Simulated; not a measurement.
# BeCdCu3: one candidate of a structure search, part 2 of 3

The task: take a trial cell of BeCdCu3 to zero force and stress.

DFT PBE, scalar-relativistic, plane waves, PAW. The steps go on from the part before.

**3. Coarse relaxation**

Input file input.yaml:

```yaml
crystal:
  lattice:
    - [3.97487037, 0.0, 0.0]
    - [0.0, 3.97487037, 0.0]
    - [0.0, 0.0, 3.97487037]
  atoms:
    - { symbol: Be, position: [0.5, 0.5, 0.5] }
    - { symbol: Cd, position: [0.0, 0.0, 0.0] }
    - { symbol: Cu, position: [0.0, 0.5, 0.5] }
    - { symbol: Cu, position: [0.5, 0.0, 0.5] }
    - { symbol: Cu, position: [0.5, 0.5, 0.0] }
basis:
  ecutwfc: 420
kpoints:
  mp_grid: { grid: [4, 4, 4] }
hamiltonian:
  xc: pbe
scf:
  occupations: { method: gaussian, width: 0.1 }
  lower_state_search: "off"
output:
  forces: true
  stress: true
  eigenvalues: true
relax:
  adjacent_minimum: "off"
  f_tol: 0.04
  max_steps: 70
  cell: { stress_tol: 0.4 }
```

Run with:

```sh
$ dft run input.yaml --threads 1 --pin off --max-ram 2560MiB --backend cpu --events-out ev --progress --plain --runs-dir out
```

The log of the run:

```text
Warning: RAYON_NUM_THREADS=1 ignored (pool sized by the plan → 1); use --threads N
Engine: dft, aarch64-unknown-linux-gnu
Pseudopotentials: kind: paw
Pseudopotential: Be, paw, valence charge 2, recommended cutoff 420 eV (normal), Be.paw
Pseudopotential: Cd, paw, valence charge 20, recommended cutoff 420 eV (normal), Cd.paw
Pseudopotential: Cu, paw, valence charge 19, recommended cutoff 420 eV (normal), Cu.paw
Functional definition: PBE
  parameter kappa = 0.804
  parameter beta = 0.06672455060314922
  exchange = pbe_x(kappa = kappa, mu = beta*pi^2/3)
  correlation = pbe_c(beta = beta)
Crystal: 5 atoms, lattice volume = 62.801 Å³
Basis set: ecut = 420 eV, 1237 PW (Γ), exchange–correlation on 54×54×54 points (8 copies of the dense FFT grid, shifted against one another)
Bands: 48, of which v1, the nominal top of the filled ones, is band 40 counted from 1 (39 counted from 0)
Symmetry: 48 space group operations
Space group: Pm-3m (ITA 221), of the structure as read, at distance tolerance 4.0e-5 Å
k-points: 10 of 64
Non-local potential: Be, projectors of the file, l = 0: 2, l = 1: 2, l = 2: 1
Non-local potential: Cd, projectors of the file, l = 0: 3, l = 1: 2, l = 2: 2, l = 3: 1
Non-local potential: Cu, projectors of the file, l = 0: 3, l = 1: 2, l = 2: 3, l = 3: 1
PAW form: soft (Blöchl's): semilocal exchange-correlation on the pseudo side does not see the compensation charge
PAW one-centre angular grid: Be, 110 points (default); XC on 64 Gauss nodes
PAW one-centre angular grid: Cd, 590 points (default); XC on 64 Gauss nodes
PAW one-centre angular grid: Cu, 590 points (default); XC on 64 Gauss nodes
Initial density: superposition of atomic densities (neutral atoms: chi_scale 0, normalization atom), corrected by the library's trained network
Initial wavefunctions: pseudopotential atomic-orbital guess
Functional: x = pbe(κ = 0.804, μ = 0.2195149727645171), c = pbe(β = 0.06672455060314922)
SCF iter   1: F=—  HF=-28220.891188 eV  |F-HF|=—  |Δ(HF+E_count)|=         —  Δρ=1.81e-3  dr2=1.61e-3  ethr=1.77e-3  ⟨swp⟩=6.9  Hψ=1831  notcnv=0  defer=1
preconditioner: auto → Resta (q_TF=auto, 2.835 Å⁻¹)  ε∞=10.0  [insulator: Δε(μ)=0.127 eV  Ē_g=10.683 eV  σ=0.100 eV  W_gap=0.52  n_scr=26 (ndim 8)  ℏωp=32.1 eV  f_vac=0.000  D(μ)=2.98/eV (n_scr^D=26)  ε∞_Penn≈10.0]
SCF iter   2: F=—  HF=-28220.891100 eV  |F-HF|=—  |Δ(HF+E_count)|=   8.78e-5  Δρ=1.33e-3  dr2=9.68e-4  ethr=2.04e-6  ⟨swp⟩=2.0  Hψ=780  notcnv=0  defer=2
SCF iter   3: F=—  HF=-28220.890996 eV  |F-HF|=—  |Δ(HF+E_count)|=   1.04e-4  Δρ=6.01e-4  dr2=1.66e-4  ethr=1.23e-6  ⟨swp⟩=2.0  Hψ=642  notcnv=0  defer=2
SCF iter   4: F=—  HF=-28220.890983 eV  |F-HF|=—  |Δ(HF+E_count)|=   1.35e-5  Δρ=3.93e-4  dr2=7.60e-5  ethr=2.10e-7  ⟨swp⟩=2.0  Hψ=836  notcnv=0  defer=2
SCF iter   5: F=—  HF=-28220.890775 eV  |F-HF|=—  |Δ(HF+E_count)|=   2.08e-4  Δρ=1.13e-4  dr2=5.62e-6  ethr=9.62e-8  ⟨swp⟩=2.0  Hψ=636  notcnv=0  defer=2
SCF iter   6: F=—  HF=-28220.890775 eV  |F-HF|=—  |Δ(HF+E_count)|=   4.09e-7  Δρ=5.76e-5  dr2=1.71e-6  ethr=7.12e-9  ⟨swp⟩=1.2  Hψ=483  notcnv=0  defer=2
SCF iter   7: F=—  HF=-28220.890775 eV  |F-HF|=—  |Δ(HF+E_count)|=   2.94e-7  Δρ=1.83e-5  dr2=2.25e-7  ethr=2.16e-9  ⟨swp⟩=1.6  Hψ=476  notcnv=0  defer=2
SCF iter   8: F=-28220.890775 eV  HF=-28220.890775 eV  |F-HF|=4.20e-8  |Δ(HF+E_count)|=   5.41e-8  Δρ=7.69e-6  dr2=4.82e-8  ethr=1.27e-10  ⟨swp⟩=7.5  Hψ=1627  notcnv=0
SCF 1 converged in 8 iterations: F = -28220.890775 eV  dr2 = 4.82e-8
relax step   1: F+E_penalty+E_count = -28220.89077507 eV  Δ(F+E_penalty+E_count) = +0.000e0 eV  max|allowed force component| = 7.761e-29 eV/Å  Δτ_max = 0.0000 Å  P = +13.444 GPa  Ω = 62.801 Å³  (8 SCF iters, dr2 threshold 1.00e-7 eV, accepted)
Crystal: 5 atoms, lattice volume = 66.689 Å³
Basis set: ecut = 420 eV, 1309 PW (Γ), exchange–correlation on 54×54×54 points (8 copies of the dense FFT grid, shifted against one another)
Initial density: handed on by an earlier stage of this run
Initial wavefunctions: those handed on with the density
iter 1 solved again at ethr=3.25e-4 eV; its pass at ethr=3.10e-3 eV (dr2=2.56e-1 eV) is discarded
SCF iter   1: F=—  HF=-28221.172046 eV  |F-HF|=—  |Δ(HF+E_count)|=         —  Δρ=2.22e-2  dr2=2.58e-1  ethr=3.25e-4  ⟨swp⟩=1.4  Hψ=2051  notcnv=0
preconditioner: auto → Kerker (q_TF=auto, 2.806 Å⁻¹)  [metal: Δε(μ)=0.101 eV  Ē_g=10.394 eV  σ=0.100 eV  W_gap=0.43  n_scr=26 (ndim 8)  ℏωp=31.2 eV  f_vac=0.000  D(μ)=2.96/eV (n_scr^D=26)]
SCF iter   2: F=—  HF=-28221.126815 eV  |F-HF|=—  |Δ(HF+E_count)|=   4.52e-2  Δρ=4.61e-3  dr2=2.17e-2  ethr=3.25e-4  ⟨swp⟩=2.0  Hψ=719  notcnv=0
SCF iter   3: F=—  HF=-28221.118149 eV  |F-HF|=—  |Δ(HF+E_count)|=   8.67e-3  Δρ=3.50e-3  dr2=1.11e-2  ethr=2.75e-5  ⟨swp⟩=2.0  Hψ=712  notcnv=0
SCF iter   4: F=—  HF=-28221.115867 eV  |F-HF|=—  |Δ(HF+E_count)|=   2.28e-3  Δρ=1.12e-3  dr2=5.62e-4  ethr=1.40e-5  ⟨swp⟩=2.1  Hψ=643  notcnv=0
SCF iter   5: F=—  HF=-28221.116036 eV  |F-HF|=—  |Δ(HF+E_count)|=   1.69e-4  Δρ=1.97e-4  dr2=3.82e-5  ethr=7.11e-7  ⟨swp⟩=2.0  Hψ=646  notcnv=0
SCF iter   6: F=—  HF=-28221.115826 eV  |F-HF|=—  |Δ(HF+E_count)|=   2.10e-4  Δρ=5.68e-5  dr2=3.65e-6  ethr=4.84e-8  ⟨swp⟩=2.0  Hψ=700  notcnv=0
SCF iter   7: F=-28221.115826 eV  HF=-28221.115826 eV  |F-HF|=1.06e-7  |Δ(HF+E_count)|=   3.11e-7  Δρ=1.60e-5  dr2=1.53e-7  ethr=6.33e-10  ⟨swp⟩=8.0  Hψ=2072  notcnv=0
SCF 2 converged in 7 iterations: F = -28221.115826 eV  dr2 = 1.53e-7
relax step   2: F+E_penalty+E_count = -28221.11582608 eV  Δ(F+E_penalty+E_count) = -2.251e-1 eV  max|allowed force component| = 1.083e-29 eV/Å  Δτ_max = 0.0000 Å  P = +5.672 GPa  Ω = 66.689 Å³  energy of the carried Pulay correction = -1.941e-3 eV  (7 SCF iters, dr2 threshold 5.00e-7 eV, accepted)
Crystal: 5 atoms, lattice volume = 69.843 Å³
Basis set: ecut = 420 eV, 1357 PW (Γ), exchange–correlation on 54×54×54 points (8 copies of the dense FFT grid, shifted against one another)
iter 1 solved again at ethr=1.95e-4 eV; its pass at ethr=3.10e-3 eV (dr2=1.54e-1 eV) is discarded
SCF iter   1: F=—  HF=-28221.210276 eV  |F-HF|=—  |Δ(HF+E_count)|=         —  Δρ=1.69e-2  dr2=1.56e-1  ethr=1.95e-4  ⟨swp⟩=1.4  Hψ=2032  notcnv=0
preconditioner: auto → Resta (q_TF=auto, 2.785 Å⁻¹)  ε∞=10.3  [insulator: Δε(μ)=0.187 eV  Ē_g=9.969 eV  σ=0.100 eV  W_gap=0.55  n_scr=26 (ndim 8)  ℏωp=30.5 eV  f_vac=0.000  D(μ)=3.32/eV (n_scr^D=26)  ε∞_Penn≈10.3]
SCF iter   2: F=—  HF=-28221.182875 eV  |F-HF|=—  |Δ(HF+E_count)|=   2.74e-2  Δρ=3.02e-3  dr2=9.53e-3  ethr=1.95e-4  ⟨swp⟩=2.0  Hψ=714  notcnv=0
SCF iter   3: F=—  HF=-28221.178343 eV  |F-HF|=—  |Δ(HF+E_count)|=   4.53e-3  Δρ=2.34e-3  dr2=4.91e-3  ethr=1.21e-5  ⟨swp⟩=2.0  Hψ=693  notcnv=0
SCF iter   4: F=—  HF=-28221.177290 eV  |F-HF|=—  |Δ(HF+E_count)|=   1.05e-3  Δρ=6.29e-4  dr2=1.20e-4  ethr=6.22e-6  ⟨swp⟩=2.0  Hψ=641  notcnv=0
SCF iter   5: F=—  HF=-28221.177237 eV  |F-HF|=—  |Δ(HF+E_count)|=   5.26e-5  Δρ=1.30e-4  dr2=1.05e-5  ethr=1.52e-7  ⟨swp⟩=2.0  Hψ=898  notcnv=0
SCF iter   6: F=—  HF=-28221.177238 eV  |F-HF|=—  |Δ(HF+E_count)|=   6.99e-7  Δρ=3.56e-5  dr2=7.78e-7  ethr=1.33e-8  ⟨swp⟩=2.0  Hψ=670  notcnv=0
SCF iter   7: F=-28221.177238 eV  HF=-28221.177238 eV  |F-HF|=3.35e-8  |Δ(HF+E_count)|=   3.76e-7  Δρ=9.41e-6  dr2=7.65e-8  ethr=6.33e-10  ⟨swp⟩=6.8  Hψ=2034  notcnv=0
SCF 3 converged in 7 iterations: F = -28221.177238 eV  dr2 = 7.65e-8
relax step   3: F+E_penalty+E_count = -28221.17723823 eV  Δ(F+E_penalty+E_count) = -6.141e-2 eV  max|allowed force component| = 3.586e-29 eV/Å  Δτ_max = 0.0000 Å  P = +0.911 GPa  Ω = 69.843 Å³  energy of the carried Pulay correction = -3.432e-3 eV  (7 SCF iters, dr2 threshold 5.00e-7 eV, accepted)
Crystal: 5 atoms, lattice volume = 70.564 Å³
iter 1 solved again at ethr=9.78e-6 eV; its pass at ethr=3.10e-3 eV (dr2=7.73e-3 eV) is discarded
SCF iter   1: F=—  HF=-28221.180682 eV  |F-HF|=—  |Δ(HF+E_count)|=         —  Δρ=3.72e-3  dr2=7.63e-3  ethr=9.78e-6  ⟨swp⟩=1.3  Hψ=2000  notcnv=0
preconditioner: auto → Resta (q_TF=auto, 2.780 Å⁻¹)  ε∞=10.5  [insulator: Δε(μ)=0.184 eV  Ē_g=9.818 eV  σ=0.100 eV  W_gap=0.58  n_scr=26 (ndim 8)  ℏωp=30.3 eV  f_vac=0.000  D(μ)=3.47/eV (n_scr^D=26)  ε∞_Penn≈10.5]
SCF iter   2: F=—  HF=-28221.179380 eV  |F-HF|=—  |Δ(HF+E_count)|=   1.30e-3  Δρ=6.91e-4  dr2=5.08e-4  ethr=9.66e-6  ⟨swp⟩=2.0  Hψ=612  notcnv=0
SCF iter   3: F=—  HF=-28221.179166 eV  |F-HF|=—  |Δ(HF+E_count)|=   2.14e-4  Δρ=4.96e-4  dr2=2.22e-4  ethr=6.43e-7  ⟨swp⟩=2.0  Hψ=662  notcnv=0
SCF iter   4: F=—  HF=-28221.178872 eV  |F-HF|=—  |Δ(HF+E_count)|=   2.93e-4  Δρ=1.27e-4  dr2=5.40e-6  ethr=2.81e-7  ⟨swp⟩=2.1  Hψ=659  notcnv=0
iter 5 did not close the SCF: its close was put off for the readings that it lacked (scf_convergence_deferred on its scf_iter line)
SCF iter   5: F=-28221.178878 eV  HF=-28221.178878 eV  |F-HF|=1.19e-7  |Δ(HF+E_count)|=   5.53e-6  Δρ=2.15e-5  dr2=2.64e-7  ethr=6.84e-9  ⟨swp⟩=2.0  Hψ=877  notcnv=0
SCF iter   6: F=-28221.178878 eV  HF=-28221.178878 eV  |F-HF|=3.59e-9  |Δ(HF+E_count)|=   5.72e-9  Δρ=6.95e-6  dr2=2.79e-8  ethr=3.35e-10  ⟨swp⟩=2.9  Hψ=1698  notcnv=0
SCF 4 converged in 6 iterations: F = -28221.178878 eV  dr2 = 2.79e-8
relax step   4: F+E_penalty+E_count = -28221.17887793 eV  Δ(F+E_penalty+E_count) = -1.640e-3 eV  max|allowed force component| = 1.430e-28 eV/Å  Δτ_max = 0.0000 Å  P = -0.027 GPa  Ω = 70.564 Å³  energy of the carried Pulay correction = -3.763e-3 eV  (6 SCF iters, dr2 threshold 5.00e-7 eV, accepted)
Basis set: ecut = 420 eV, 1357 PW (Γ), exchange–correlation on 60×60×60 points (8 copies of the dense FFT grid, shifted against one another)
Initial wavefunctions: pseudopotential atomic-orbital guess (no wavefunctions were taken with the density)
iter 1 solved again at ethr=1.02e-6 eV; its pass at ethr=3.10e-3 eV (dr2=8.06e-4 eV) is discarded
SCF iter   1: F=—  HF=-28221.174185 eV  |F-HF|=—  |Δ(HF+E_count)|=         —  Δρ=1.78e-3  dr2=5.58e-5  ethr=1.02e-6  ⟨swp⟩=2.1  Hψ=2716  notcnv=0
preconditioner: auto → Resta (q_TF=auto, 2.780 Å⁻¹)  ε∞=10.6  [insulator: Δε(μ)=0.182 eV  Ē_g=9.796 eV  σ=0.100 eV  W_gap=0.59  n_scr=26 (ndim 8)  ℏωp=30.3 eV  f_vac=0.000  D(μ)=3.50/eV (n_scr^D=26)  ε∞_Penn≈10.6]
SCF iter   2: F=—  HF=-28221.180572 eV  |F-HF|=—  |Δ(HF+E_count)|=   6.39e-3  Δρ=9.19e-4  dr2=2.03e-5  ethr=7.06e-8  ⟨swp⟩=2.1  Hψ=679  notcnv=0
SCF iter   3: F=—  HF=-28221.182728 eV  |F-HF|=—  |Δ(HF+E_count)|=   2.16e-3  Δρ=1.44e-4  dr2=2.26e-6  ethr=2.57e-8  ⟨swp⟩=2.0  Hψ=659  notcnv=0
SCF iter   4: F=—  HF=-28221.182756 eV  |F-HF|=—  |Δ(HF+E_count)|=   2.80e-5  Δρ=6.32e-6  dr2=3.55e-8  ethr=2.87e-9  ⟨swp⟩=2.2  Hψ=878  notcnv=0
SCF iter   5: F=—  HF=-28221.182756 eV  |F-HF|=—  |Δ(HF+E_count)|=   5.47e-8  Δρ=7.23e-6  dr2=1.01e-8  ethr=4.49e-11  ⟨swp⟩=2.0  Hψ=680  notcnv=0
SCF iter   6: F=-28221.182756 eV  HF=-28221.182756 eV  |F-HF|=1.58e-9  |Δ(HF+E_count)|=   1.09e-7  Δρ=1.59e-6  dr2=8.60e-10  ethr=4.05e-12  ⟨swp⟩=4.1  Hψ=1660  notcnv=0
SCF 5 converged in 6 iterations: F = -28221.182756 eV  dr2 = 8.60e-10
relax step   5: F+E_penalty+E_count = -28221.18275574 eV  Δ(F+E_penalty+E_count) = -3.878e-3 eV  max|allowed force component| = 7.847e-29 eV/Å  Δτ_max = 0.0000 Å  P = +0.014 GPa  Ω = 70.564 Å³  stress off target by 1.44e-2 GPa  SCF on the basis re-selected at this cell (its energy is not comparable with the rows above)  (6 SCF iters)
basis re-selected at this cell: Δ(F+E_penalty+E_count) = -3.878e-3 eV, ΔP = +0.041 GPa vs the last step (what re-selecting the basis moved, of the pressure what is left beyond the Pulay correction that the steps carried, after the strain that the cell walked since its last selection, with what the two solves' SCF thresholds leave and, on support functions, any second-order correction that the steps lacked; it is no measure of the basis error at this ecutwfc). The dense FFT grid was sized anew with the basis: this SCF ran on 30×30×30 points, the steps before it on 27×27×27, so part of this shift can come from that change (see relax.cell in the input reference). This SCF's stress stands 1.44e-2 GPa from its target on what of the cell is left free (relax.cell.stress_tol is 4.00e-1 GPa) and its largest allowed force component is 7.85e-29 eV/Å (relax.f_tol is 4.00e-2 eV/Å): within both
SCF converged after 6 iterations
Free energy (F): -28221.182756 eV
Harris-Foulkes:  -28221.182756 eV  (|F-HF|=1.58e-9)
Internal energy: -28221.165264 eV  (E = F + TS)
E sigma→0 (E₀):  -28221.174010 eV
Entropy (-TS):   -0.017492 eV (-3.498 meV/atom)
Fermi energy:    13.550556 eV
--- Per-component energies (eV) ---
  E_band       = -1679.121229
  E_kinetic    = 1422.825692
  E_local      = -16663.801029  (includes V_loc(G=0)·N_el)
  E_nonlocal   = 1210.325722
  E_hartree    = 7419.750661
  E_xc         = -463.251494
  E_vxc        = -586.469027  (∫ρ·V_xc dr)
  E_paw        = -9133.759274  (= ΣΔE_a)
  E_vpaw       = -1901.501612  (= ΣTr[D̂ρ^β])
  E_aug_tail   = 0.000821  (compensation charges beyond the density's cutoff)
  E_ewald      = -12013.256363
  E_smearing   = -0.017492  (= −TS)
  E_closure    = -0.000000  (closes the sum)
  Σ components = -28221.182756   (vs F -28221.182756, Δ=0.00e0)
--- Forces (eV/Å), atoms counted from 1 ---
  atom   1  Be    -0.00000000     0.00000000    -0.00000000
  atom   2  Cd     0.00000000    -0.00000000    -0.00000000
  atom   3  Cu     0.00000000     0.00000000    -0.00000000
  atom   4  Cu     0.00000000    -0.00000000    -0.00000000
  atom   5  Cu     0.00000000    -0.00000000    -0.00000000
  max |Σ_I F_I| component: 1.97e-28 eV/Å
--- Stress (GPa, compression-positive) ---
        0.014363      -0.000000      -0.000000
       -0.000000       0.014363       0.000000
       -0.000000       0.000000       0.014363
  P = ⅓ Tr σ = 0.0144 GPa (0.144 kbar)
--- Band table (eV; the first three rows and the last of 10) ---
  k-point 0: bands = ["-99.5072", "-99.5054", "-99.5054", "-89.2416", "-57.0539", "-57.0539", "-57.0539", "-56.7903", "-56.7903", "-56.7903", "-56.7887", "-56.7887", "-56.7887", "-50.2945", "-50.2945", "-50.2945", "4.4840", "4.6590", "4.6590", "4.8199", "4.8199", "4.8199", "8.3700", "9.6468", "9.6468", "9.6468", "10.0803", "10.0803", "10.4993", "10.4993", "10.7437", "10.7437", "10.7437", "11.0090", "11.0090", "11.0090", "11.1199", "12.1845", "12.1845", "12.1845", "16.2364", "16.6580", "16.6580", "19.4326", "19.4326", "19.4326", "22.1845", "22.1845"]
  k-point 1: bands = ["-99.5070", "-99.5056", "-99.5054", "-89.2416", "-57.0538", "-57.0538", "-57.0537", "-56.7904", "-56.7901", "-56.7901", "-56.7890", "-56.7890", "-56.7888", "-50.2947", "-50.2945", "-50.2945", "4.6877", "4.7188", "4.8084", "4.8084", "4.8300", "5.0495", "8.3796", "9.5913", "9.6555", "9.7039", "9.7039", "10.0664", "10.2214", "10.3676", "10.3676", "10.4945", "10.7166", "10.7324", "10.7324", "10.8377", "11.0092", "11.0145", "13.2691", "13.2691", "16.3520", "16.8737", "18.1594", "18.5241", "18.5241", "20.3707", "20.4149", "21.9506"]
  k-point 2: bands = ["-99.5066", "-99.5060", "-99.5055", "-89.2416", "-57.0538", "-57.0538", "-57.0534", "-56.7905", "-56.7896", "-56.7896", "-56.7895", "-56.7895", "-56.7888", "-50.2948", "-50.2945", "-50.2945", "4.7166", "4.7931", "4.7969", "4.7969", "4.8403", "6.3096", "7.0980", "9.3422", "9.6256", "9.6647", "9.9046", "9.9046", "9.9157", "9.9157", "10.4557", "10.4701", "10.4873", "10.6235", "10.6235", "10.6890", "10.8365", "11.0094", "14.5273", "14.5273", "16.4121", "17.0196", "17.0196", "17.2696", "17.8868", "19.0615", "22.9806", "22.9806"]
  k-point 9: bands = ["-99.5060", "-99.5060", "-99.5060", "-89.2416", "-57.0654", "-57.0474", "-57.0474", "-56.7954", "-56.7954", "-56.7954", "-56.7839", "-56.7839", "-56.7839", "-50.2947", "-50.2947", "-50.2947", "4.6098", "4.6098", "4.6098", "4.9643", "4.9643", "8.4394", "8.4394", "8.4394", "8.8415", "9.8479", "10.2421", "10.2421", "10.2421", "10.3478", "10.3478", "10.3478", "10.8424", "10.8424", "11.0230", "11.0230", "11.0230", "11.9657", "11.9657", "11.9657", "13.3871", "13.3871", "13.3871", "14.2354", "25.9795", "25.9795", "25.9795", "26.9105"]
--- Relaxed structure (4 steps of the walk, 4 accepted, 1 SCFs on fresh bases) ---
  F+E_penalty+E_count = -28221.18275574 eV   max|allowed force component| = 7.847e-29 eV/Å   (the final SCF, on the basis selected at the relaxed cell)
  cell:  # Å, volume = 70.5638 Å³
    - [4.132320901666838, 7.864213939581212e-34, -6.098778157226247e-34]
    - [7.864213939581212e-34, 4.132320901666838, 0.0]
    - [-3.5308715647099323e-34, -1.2839532962581572e-34, 4.132320901666838]
  atoms:
    - { symbol: Be, position: [0.5000000000000001, 0.5000000000000001, 0.5000000000000001] }
    - { symbol: Cd, position: [-4.6559966329423543e-36, 5.425687133383968e-37, 3.028290493025213e-36] }
    - { symbol: Cu, position: [1.0548545217322564e-35, 0.5000000000000001, 0.5000000000000001] }
    - { symbol: Cu, position: [0.5000000000000001, -9.084871479031655e-37, 0.5000000000000001] }
    - { symbol: Cu, position: [0.5000000000000001, 0.5000000000000001, -1.0094301643221439e-36] }
```

Run time: 12 s. Hardware: 1 thread of Arm Neoverse V1, shared host; peak memory 0.35 GiB.

Relaxation path:

```
step  energy from step 1 (eV/cell)  largest force component (eV/Å)  pressure (GPa)  volume (Å³)
   1                        0.0000                          0.0000           13.44        62.80
   2                       -0.2251                          0.0000            5.67        66.69
   3                       -0.2865                          0.0000            0.91        69.84
   4                       -0.2881                          0.0000           -0.03        70.56
   5                       -0.2920                          0.0000            0.01        70.56
```

Step 1 is the start. Step 5 repeats the geometry before it on a plane-wave basis chosen anew for that cell, so its energy need not be comparable with the rows above.

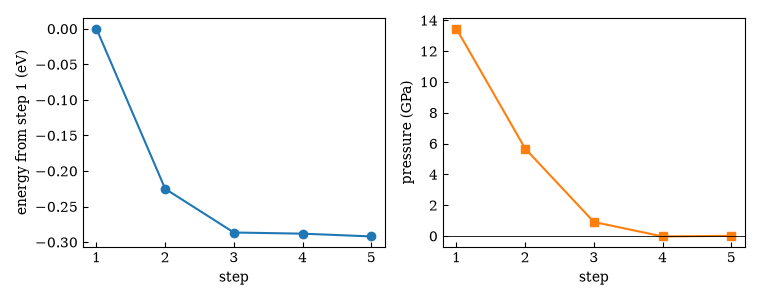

Energy and pressure along the relaxation.

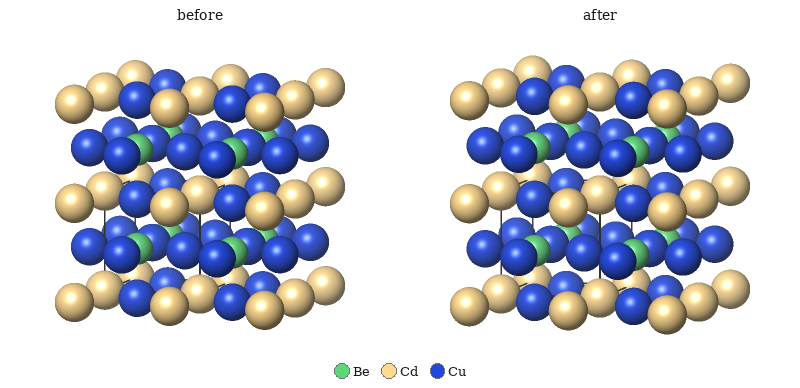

Before and after, at one scale.

|  | before | after | change |
| --- | --- | --- | --- |
| a (Å) | 3.975 | 4.132 | +4.0 % |
| b (Å) | 3.975 | 4.132 | +4.0 % |
| c (Å) | 3.975 | 4.132 | +4.0 % |
| volume (Å³/atom) | 12.56 | 14.11 | +12.4 % |
| shortest distance (Å) | 1.987 | 2.066 | +4.0 % |
| space group (0.01 Å) | Pm-3m | Pm-3m | same |

The run keeps the 48 symmetry operations of the start, so it could not have lowered the symmetry.

(Continued in part 3 of 3.)
